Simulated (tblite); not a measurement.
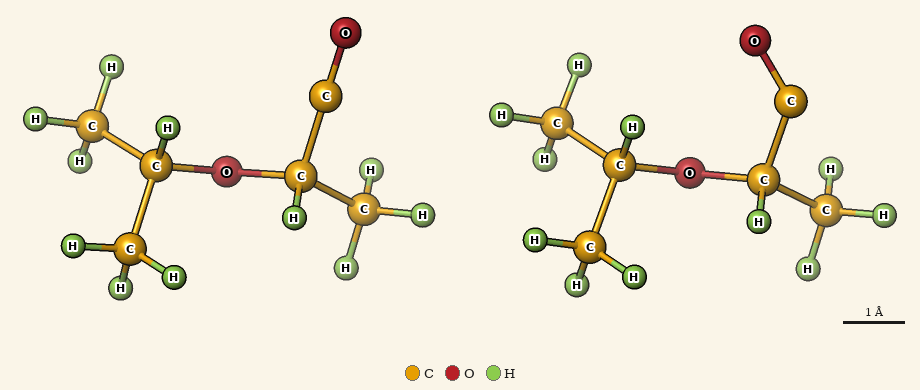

Two geometries of C6H11O2 (multiplicity 2), drawn at one scale. One is the start of a relaxation, the other its converged end. Style: ball-and-stick. Shown face on.

Computed with GFN2-xTB geometry optimisation, gas phase (tblite). 

### Which of the two is the end point?

The right one is the relaxed one. The largest move after the best rigid fit is that of an O atom, 0.86 Å. Largest moves by element: O 0.86 Å, C 0.16 Å, H 0.13 Å. Some distances before and after: C–O 1.447 → 1.406 Å, C–C 1.476 → 1.511 Å, C–H 1.108 → 1.086 Å, C–C 1.507 → 1.525 Å. Among the angles between lasting bonds that change: C–C–O 178.2° → 130.5°, C–C–H 110.3° → 104.7°, C–O–C 114.0° → 117.1°. Over 84 geometry steps the energy falls by 13.6 kcal/mol.

Run time: the GFN2-xTB geometry optimisation behind this (19 atoms in its input) took 0.53 s of wall time on one thread of Arm Neoverse V1, with a peak memory of 0.18 GiB. The host was shared with other jobs.
